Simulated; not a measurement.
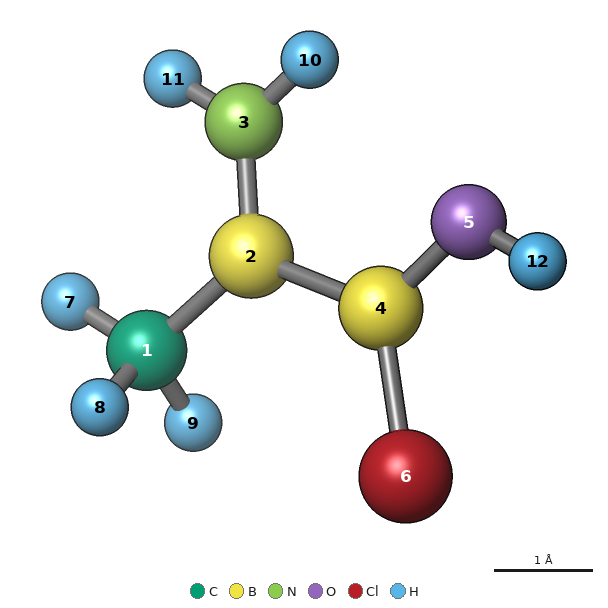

Numbered structure. Computed geometry: PBE0-D4/def2-TZVP optimisation.

**How are the neighbours of atom 3 arranged?**

N3 has 3 neighbours (B2 at 1.39, H10 at 1.01, H11 at 1.01 Å); the arrangement is trigonal planar.

**What is the geometry at B4?**

B4 has 3 neighbours (B2 at 1.71, O5 at 1.35, Cl6 at 1.79 Å); the arrangement is trigonal planar.

**What is the geometry at C1?**

C1 has 4 neighbours (B2 at 1.57, H7 at 1.09, H8 at 1.10, H9 at 1.10 Å); the arrangement is tetrahedral.

**Describe the coordination of atom 5.**

O5 has 2 neighbours (B4 at 1.35, H12 at 0.96 Å); the arrangement is bent.

**What is the dihedral angle N3–B2–B4–Cl6?**

179° in size, that is anti.

Time and hardware: the PBE0-D4/def2-TZVP relaxation behind this (12 atoms in its input) needed 34 s (wall time) on 4 threads (processor not recorded). The program was a development build.
